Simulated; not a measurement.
**Ligand exchange: SnH3(CH3) + C3H4Cl2Si → SnH3Cl + C4H7ClSi**

Gas-phase species: SnH3(CH3), singlet; C3H4Cl2Si `C#C[Si](C)(Cl)Cl`, singlet; SnH3Cl `[Cl][SnH3]`, singlet; C4H7ClSi `C#C[Si](C)(C)Cl`, singlet. The partners trade CH3 for Cl: Sn–CH3 and Si–Cl bonds give way to Sn–Cl and Si–CH3.

Shapes, held fixed at every level: PBE0-D4/def2-TZVP. Programs: an electronic-structure code. Electronic energies: no zero-point or thermal term.

| level | kind | ΔE (kJ/mol) | less CCSD(T)/def2-TZVPP |
| --- | --- | --- | --- |
| r2SCAN-D4/def2-TZVPP | meta-GGA | -18.3 | -6.6 |
| B3LYP-D4/def2-TZVPP | global hybrid | -19.1 | -7.4 |
| wB97X-V/def2-TZVPP | range-separated hybrid | -19.6 | -7.9 |
| B2PLYP/def2-TZVPP | double hybrid | -16.5 | -4.8 |
| MP2/def2-TZVPP | perturbation theory | -7.4 | +4.3 |
| CCSD/def2-TZVPP | coupled cluster or CI | -14.1 | -2.4 |
| CCSD(T)/def2-TZVPP | coupled cluster or CI | -11.7 | 0.0 |

The highest level, CCSD(T)/def2-TZVPP, gives ΔE = -11.7 kJ/mol; the levels span -19.6 to -7.4. The column of differences is taken from that level and isn't an error. No measured value is set beside it here. For atoms past krypton def2 sets carry core potentials with scalar relativity. Outer-core shells of Sn are correlated, in sets that cover them unevenly.

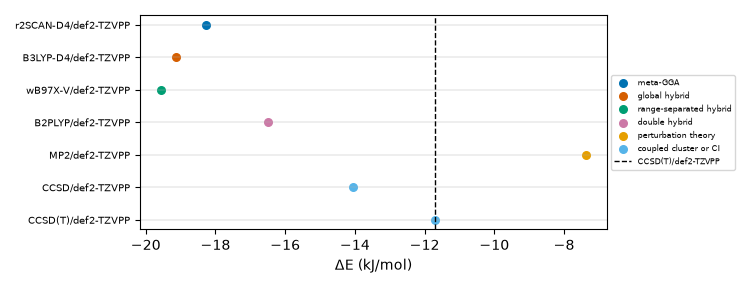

The values of the table, level by level.

Time and hardware: 23 timed runs behind this (inputs of 5 to 13 atoms) needed 1.2 s to 3.5 min of wall time each (median 2.9 s), on 2 to 4 threads of AMD EPYC 7R13 or Arm Neoverse V2 (where recorded), plus one NVIDIA H100 GPU for 5 of the runs. Some hosts and some GPUs were shared, and the program was a development build.
